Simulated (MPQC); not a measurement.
# One shape, several levels: MgSH (SMILES [Mg][SH])

Wanted: a comparison of 5 runs (UHF/STO-3G, UHF/3-21G, UHF/def2-SVP, UPBE0/def2-SVP, UBLYP/def2-TZVP) of MgSH. 

The results are computed with MPQC 2.3.1.

**1. The system as given**

MgSH: 3 atoms, total charge 0, spin state doublet. As SMILES, `[Mg][SH]`. The shape is that of a PBE0-D4/def2-TZVP optimisation.

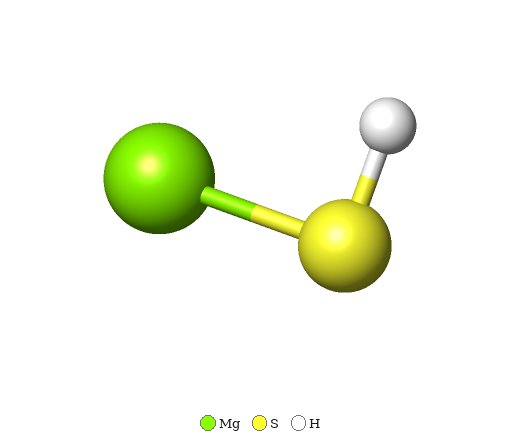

Viewed from a chosen angle; magnesium green, sulfur yellow, hydrogen white.

**2. Energy and forces at UHF/STO-3G (run 1)**

job.in reads:

```
molecule<Molecule>: (
  symmetry = c1
  unit = angstrom
  { atoms geometry } = {
    Mg [ 1.366100    -0.566400     0.678300 ]
    S  [ -0.680600    -0.418400    -0.415200 ]
    H  [ -0.696400     0.920100    -0.276400 ]
  }
)
basis<GaussianBasisSet>: (
  name = "STO-3G"
  molecule = $:molecule
  basisdir = "."
  puream = yes
)
mpqc: (
  checkpoint = no
  savestate = no
  restart = no
  do_energy = yes
  do_gradient = yes
  optimize = no
  mole<UHF>: (
    molecule = $:molecule
    basis = $:basis
    total_charge = 0
    multiplicity = 2
    memory = 1000000000
    print_evals = yes
    print_npa = yes
    maxiter = 120
    value_accuracy = 1e-08
    guess_wavefunction<UHF>: (
      molecule = $:molecule
      total_charge = 0
      multiplicity = 2
      memory = 1000000000
      value_accuracy = 1e-3
      basis<GaussianBasisSet>: (
        name = "STO-3G"
        molecule = $:molecule
      )
    )
  )
)
```

The basis set STO-3G is read from a file made from the Basis Set Exchange's data (not shown).

The run is started by

```
$ mpqc job.in > job.out
```

Log:

```text
MPQC: Massively Parallel Quantum Chemistry
[...]
      USCF::init: total charge = 0
[...]
      iter     1 energy = -589.6981495494 delta = 5.45879e-01
[...]
  <S^2>      = 0.755310
  total scf energy = -590.8200160944
[...]
Value of the MolecularEnergy: -590.8200160944
  Gradient of the MolecularEnergy:
      1    0.0324422539
      2   -0.0011936904
      3    0.0174599364
      4   -0.0340796696
      5   -0.0093534245
      6   -0.0195090274
      7    0.0016374158
      8    0.0105471149
      9    0.0020490911
  Function Parameters:
    value_accuracy    = 3.759736e-09 (1.000000e-08) (computed)
[...]
      symmetry = c1
[...]
      nbasis = 19
[...]
    nalpha = 15
    nbeta = 14
[...]
```

Run time: 0.18 s. Hardware: 1 thread of Arm Neoverse V2, shared host.

**3. Energy and gradient at UHF/3-21G (run 2)**

input.in reads:

```
% emacs should use -*- KeyVal -*- mode
molecule<Molecule>: (
   symmetry = c1
   unit = bohr
   { atoms geometry } = {
      Mg [ 2.58155486    -1.07034088     1.28180123 ]
      S  [ -1.28614760    -0.79066141    -0.78461429 ]
      H  [ -1.31600527     1.73873701    -0.52232030 ]
   }
)
basis<GaussianBasisSet>: (
   name = "3-21G"
   molecule = $:molecule
   basisdir = "."
   puream = yes
)
mpqc: (
   checkpoint = no
   savestate = no
   restart = no
   do_energy = yes
   do_gradient = yes
   optimize = no
   mole<UHF>: (
      molecule = $:molecule
      basis = $:basis
      total_charge = 0
      multiplicity = 2
      memory = 1000000000
      print_evals = yes
      print_npa = yes
      maxiter = 120
      value_accuracy = 1e-08
      guess_wavefunction<UHF>: (
         molecule = $:molecule
         total_charge = 0
         multiplicity = 2
         memory = 1000000000
         value_accuracy = 1e-3
         basis<GaussianBasisSet>: (
            name = "STO-3G"
            molecule = $:molecule
         )
      )
   )
)
```

The basis set 3-21G is read from a file made from the Basis Set Exchange's data (not shown).

The run is started by

```
$ mpqc input.in > input.out
```

Log:

```text
MPQC: Massively Parallel Quantum Chemistry
[...]
      USCF::init: total charge = 0
[...]
      iter     1 energy = -589.6981494622 delta = 5.45879e-01
[...]
  <S^2>      = 0.752858
  total scf energy = -594.6422478859
[...]
Value of the MolecularEnergy: -594.6422478859
  Gradient of the MolecularEnergy:
      1   -0.0147827516
      2    0.0047472498
      3   -0.0074930748
      4    0.0090594662
      5    0.0036252251
      6    0.0053115028
      7    0.0057232854
      8   -0.0083724749
      9    0.0021815720
  Function Parameters:
    value_accuracy    = 9.148808e-09 (1.000000e-08) (computed)
[...]
      symmetry = c1
[...]
      nbasis = 28
[...]
    nalpha = 15
    nbeta = 14
[...]
```

It took 0.3 s on 1 thread of Arm Neoverse V2, shared host.

**4. Energy and gradient at UHF/def2-SVP (run 3)**

input.in reads:

```
molecule<Molecule>: (
    symmetry = c1
    unit = angstrom
    { atoms geometry } = {
        Mg [ 1.366100      -0.566400       0.678300 ]
        S  [ -0.680600      -0.418400      -0.415200 ]
        H  [ -0.696400       0.920100      -0.276400 ]
    }
)
basis<GaussianBasisSet>: (
    name = "def2-SVP"
    molecule = $:molecule
    basisdir = "."
    puream = yes
)
mpqc: (
    checkpoint = no
    savestate = no
    restart = no
    do_energy = yes
    do_gradient = yes
    optimize = no
    mole<UHF>: (
        molecule = $:molecule
        basis = $:basis
        total_charge = 0
        multiplicity = 2
        memory = 1000000000
        print_evals = yes
        print_npa = yes
        maxiter = 120
        value_accuracy = 1e-08
        guess_wavefunction<UHF>: (
            molecule = $:molecule
            total_charge = 0
            multiplicity = 2
            memory = 1000000000
            value_accuracy = 1e-3
            basis<GaussianBasisSet>: (
                name = "MINI (Huzinaga)"
                molecule = $:molecule
            )
        )
    )
)
```

The basis set def2-SVP is read from a file made from the Basis Set Exchange's data (not shown).

The run is started by

```
$ mpqc input.in > input.out
```

Log:

```text
MPQC: Massively Parallel Quantum Chemistry
[...]
      USCF::init: total charge = 0
[...]
      iter     1 energy = -594.3986286556 delta = 6.72599e-01
[...]
  <S^2>      = 0.752457
  total scf energy = -597.5551579646
[...]
Value of the MolecularEnergy: -597.5551579646
  Gradient of the MolecularEnergy:
      1   -0.0049834624
      2    0.0014670335
      3   -0.0025406945
      4    0.0033234019
      5   -0.0041898030
      6    0.0013407759
      7    0.0016600605
      8    0.0027227695
      9    0.0011999186
  Function Parameters:
    value_accuracy    = 7.234972e-09 (1.000000e-08) (computed)
[...]
      symmetry = c1
[...]
      nbasis = 41
[...]
    nalpha = 15
    nbeta = 14
[...]
```

It took 1.1 s on 1 thread of Arm Neoverse V2, shared host.

Run 4 isn't shown in full; the table further down has it.

**5. Energy and gradient at UBLYP/def2-TZVP (run 5)**

run.in reads:

```
molecule<Molecule>: (
   symmetry = c1
   unit = angstrom
   { atoms geometry } = {
      Mg [ 1.366100 -0.566400 0.678300 ]
      S  [ -0.680600 -0.418400 -0.415200 ]
      H  [ -0.696400 0.920100 -0.276400 ]
   }
)
basis<GaussianBasisSet>: (
   name = "def2-TZVP"
   molecule = $:molecule
   basisdir = "."
   puream = yes
)
mpqc: (
   checkpoint = no
   savestate = no
   restart = no
   do_energy = yes
   do_gradient = yes
   optimize = no
   mole<UKS>: (
      molecule = $:molecule
      basis = $:basis
      total_charge = 0
      multiplicity = 2
      memory = 1000000000
      print_evals = yes
      print_npa = yes
      maxiter = 120
      value_accuracy = 1e-08
      functional<StdDenFunctional>: ( name = "BLYP" )
      integrator<RadialAngularIntegrator>: ( grid = xfine )
      guess_wavefunction<UHF>: (
         molecule = $:molecule
         total_charge = 0
         multiplicity = 2
         memory = 1000000000
         value_accuracy = 1e-3
         basis<GaussianBasisSet>: (
            name = "STO-2G"
            molecule = $:molecule
         )
      )
   )
)
```

The basis set def2-TZVP is read from a file made from the Basis Set Exchange's data (not shown).

The run is started by

```
$ mpqc run.in > run.out
```

Log:

```text
MPQC: Massively Parallel Quantum Chemistry
[...]
      USCF::init: total charge = 0
[...]
      iter     1 energy = -573.9434496961 delta = 5.48523e-01
[...]
  Integrated electron density error = -0.000955738544
  iter     1 energy = -598.1061014518 delta = 1.15942e-01
  Integrated electron density error = -0.000748216145
  iter     2 energy = -598.7841820773 delta = 3.80295e-02
[...]
  Integrated electron density error = -0.000000518845
  iter    38 energy = -598.9000198741 delta = 2.11217e-08
  Integrated electron density error = -0.000000518844
  iter    39 energy = -598.9000198741 delta = 1.47352e-08
  Integrated electron density error = -0.000000518844
  iter    40 energy = -598.9000198741 delta = 1.02693e-08
[...]
  <S^2>      = 0.750966
  total scf energy = -598.9000198741
[...]
  Integrated electron density error = -0.000000524333
  Total Gradient:
[...]
Value of the MolecularEnergy: -598.9000198741
  Gradient of the MolecularEnergy:
      1   -0.0049017268
      2    0.0004899370
      3   -0.0026025244
      4    0.0046393229
      5    0.0047718272
      6    0.0030396595
      7    0.0002624039
      8   -0.0052617642
      9   -0.0004371351
  Unrestricted Kohn-Sham (UKS) Parameters:
    Function Parameters:
[...]
        symmetry = c1
[...]
        nbasis = 75
[...]
      nalpha = 15
      nbeta = 14
[...]
```

Wall time 67 s (1 thread of Arm Neoverse V2, shared host); peak memory 0.51 GiB.

**6. Overview of the runs**

| run | level | starting guess | integration grid | energy (Eh) | ⟨S²⟩ | largest force (eV/Å) | wall time |
| --- | --- | --- | --- | --- | --- | --- | --- |
| 1 | UHF/STO-3G | STO-3G | – | -590.820016 | 0.755 | 2.076 | 0.18 s |
| 2 | UHF/3-21G | STO-3G | – | -594.642248 | 0.753 | 0.887 | 0.3 s |
| 3 | UHF/def2-SVP | MINI (Huzinaga) | – | -597.555158 | 0.752 | 0.297 | 1.1 s |
| 4 | UPBE0/def2-SVP | 3-21G | xfine | -598.442486 | 0.751 | 0.288 | 20 s |
| 5 | UBLYP/def2-TZVP | STO-2G | xfine | -598.900020 | 0.751 | 0.376 | 67 s |

**7. Summary of results**

| quantity | value |
| --- | --- |
| run 5: total energy | -598.90002 Eh |
| run 5: ⟨S²⟩ | 0.751 |
| run 5: largest force on an atom | 0.376 eV/Å |

**Reading.** Totals of different functionals can't be ranked against each other. In run 1 the basis is minimal, so the values are rough. All runs together took 89 s, the longest 67 s.
